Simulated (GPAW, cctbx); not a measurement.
# ScBi: does the functional change the density? PBE, LDA, revPBE and r²SCAN

ScBi in the cubic space group Fm3̄m, a = 6.025 Å. The same cell was run with PBE, LDA, revPBE and r²SCAN in GPAW, and the bars show how far three structure factors of the conventional cell lie from those by PBE. The cell and the atoms were relaxed with PBE first. Core electrons are frozen as in free atoms, for r²SCAN as in those by PBE.

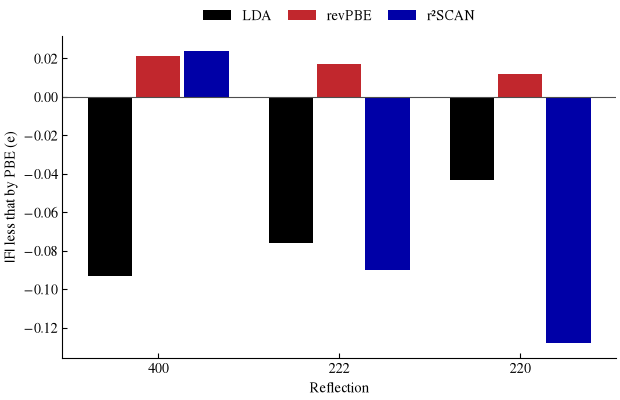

| functional | F(400) (e) | F(222) (e) | F(220) (e) |
| --- | --- | --- | --- |
| PBE | 287.725 | 303.735 | 325.492 |
| LDA | 287.632 | 303.659 | 325.449 |
| revPBE | 287.746 | 303.752 | 325.504 |
| r²SCAN | 287.749 | 303.645 | 325.364 |

The largest difference is −0.128 e, by r²SCAN on 220. For comparison, bonding itself changes |F| of 220 by −0.565 e with PBE, so the choice of functional is a small correction to it. The run says nothing on whether this crystal structure is the stable one.

Unless a measurement is named, the values are calculated.

Measured cost of the runs behind these results (ScBi), on shared hosts:

| program | run | level | atoms | k-mesh | cutoff | hardware | runs | wall time |
| --- | --- | --- | --- | --- | --- | --- | --- | --- |
| GPAW | SCF and density | PBE | 2 | 7×7×7 | 450 eV | 4 MPI ranks of Arm Neoverse N1 | 1 | 13 s |
| cctbx | structure factors | – | – | – | – | 1 thread of Arm Neoverse N1 | 4 | 0.5 to 0.57 s each |
| GPAW | SCF and density | LDA | 2 | 7×7×7 | 450 eV | 4 MPI ranks of Arm Neoverse N1 | 1 | 18 s |
| GPAW | SCF and density | revPBE | 2 | 7×7×7 | 450 eV | 4 MPI ranks of Arm Neoverse N1 | 1 | 17 s |
| GPAW | SCF and density | r2SCAN | 2 | 7×7×7 | 450 eV | 4 MPI ranks of Arm Neoverse N1 | 1 | 34 s |

Each time is that of one step. Some steps read the files of earlier runs, which need not all be listed here.
